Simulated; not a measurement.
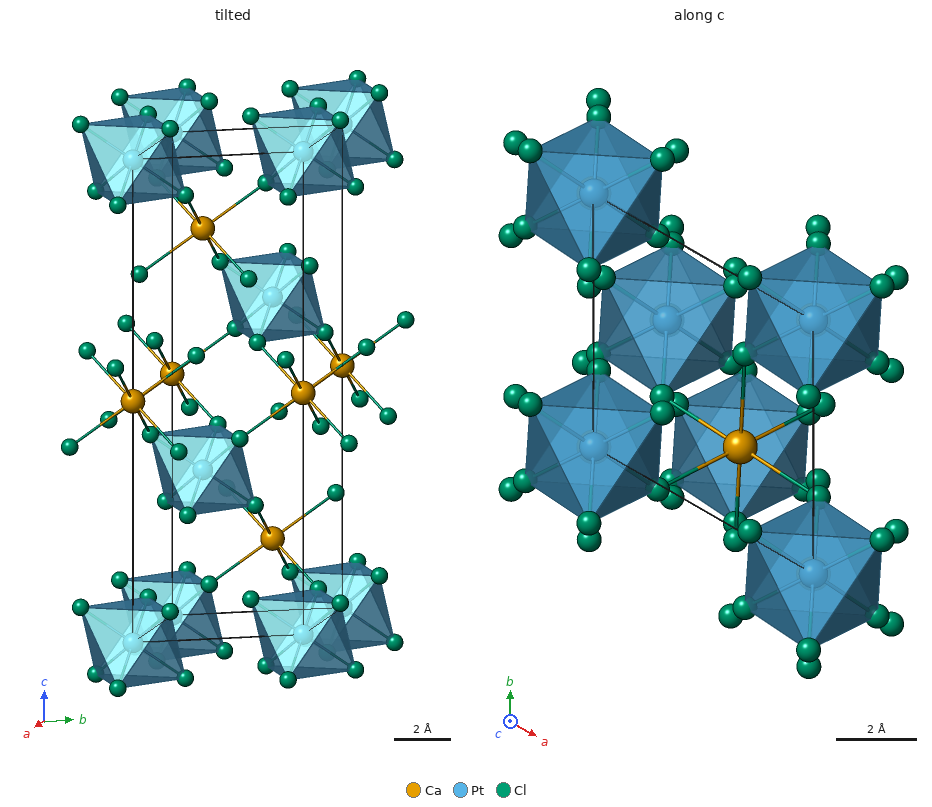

Structure drawing (polyhedral), viewed slightly off an axis and along the c axis. The frame is the conventional unit cell; atoms at its boundary are shown with their periodic copies. Some neighbours outside the box are added.

CaPtCl6, space group R-3 (No. 148), a = 6.374 Å, b = 6.374 Å, c = 17.483 Å, α = 90.00°, β = 90.00°, γ = 120.00°. Starting structure: a structure type filled with these elements by a generator (whether the compound takes this form wasn't checked). Earlier steps of the study may have refined or changed the cell and positions. It was the input of a calculation with the program.

This one geometry was computed with an electronic-structure code (DFT, plane waves, PAW) at three levels of theory: r2SCAN, PBE and LDA.

> Which level gives the highest pressure at this volume, and what does that say about its equilibrium volume?

Highest: PBE (0.0 GPa), which points to the largest equilibrium volume. Lowest, with the smallest volume: LDA (-4.6 GPa). Levels within 0.5 GPa of each other can't be told apart.

> How does the band gap change with the level of theory?

LDA: a gap of 1.55 eV, indirect; PBE: a gap of 1.67 eV, indirect; r2SCAN: a gap of 1.96 eV, indirect.

> Collect the results in a table.

| level | cutoff (eV) | k-mesh of the run's cell | gap (eV) | pressure (GPa) |
| --- | --- | --- | --- | --- |
| r2SCAN | 500 | 6×6×6 | 1.96 | -1.4 |
| PBE | 420 | 6×6×6 | 1.67 | 0.0 |
| LDA | 420 | 6×6×6 | 1.55 | -4.6 |

Gaps are taken on the k-mesh, the band path or extra points of each run.

Wall times with 8 atoms in the input: LDA single point, 35 s; PBE single point, 35 s; r2SCAN single point, 54 s. They ran on 4 threads of Arm Neoverse V2. Launch command: `dft run input.yaml --threads 4 --pin off --max-ram 8192MiB --backend cpu --events-out ev --progress --plain --runs-dir out`. This isn't a like-for-like benchmark. The hosts were shared, and the program was a development build.
